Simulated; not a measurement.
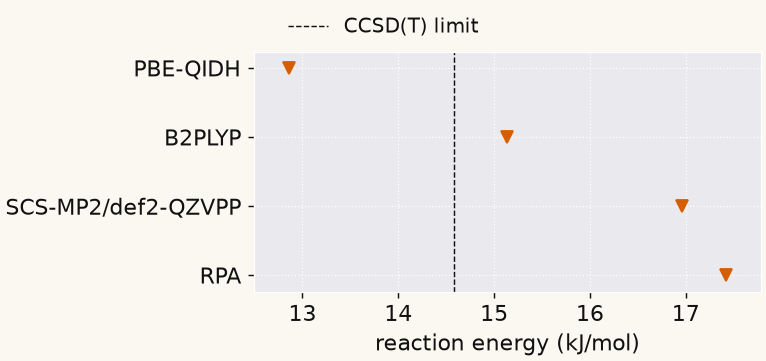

Electronic reaction energy of BGeH₄OF (B[O][GeH2][F]) + NH₃ (N) → GeNH₄F ([NH2][GeH2][F]) + BH₃O (BO) (SMILES in brackets) at several levels (functionals in def2-TZVPP unless a basis is named), isolated molecules at PBE0-D4 triple-zeta geometries, minima by their frequencies, no zero-point or thermal terms. The line is frozen-core CCSD(T) at the basis limit (MP2 extrapolated from triple and quadruple zeta, plus CCSD(T) less MP2 in a smaller set). PBE-QIDH, B2PLYP and RPA hold a correlation term that converges slowly with the basis, so part of the distance to the limit is basis error. No dispersion term is added to PBE-QIDH and B2PLYP. The distance of SCS-MP2/def2-QZVPP to the limit includes basis error.

### What do zero-point energy and temperature add?

Zero-point change 3.2 kJ/mol; at 298.15 K and 1 bar the CCSD(T) limit plus thermal terms gives an enthalpy of reaction of 15.4 and a free energy of 13.7 kJ/mol (harmonic PBE0-D4 modes, ideal gas).

### Give the values.

| level | kJ/mol | less CCSD(T) limit |
| --- | --- | --- |
| PBE-QIDH | 12.9 | −1.7 |
| B2PLYP | 15.1 | 0.6 |
| SCS-MP2/def2-QZVPP | 17.0 | 2.4 |
| RPA | 17.4 | 2.8 |
| CCSD(T) limit | 14.6 | 0.0 |

Note: no scalar relativity up to krypton; outer-core shells are correlated without core-valence functions, which makes the correlated values less sure; one conformer of each flexible molecule.
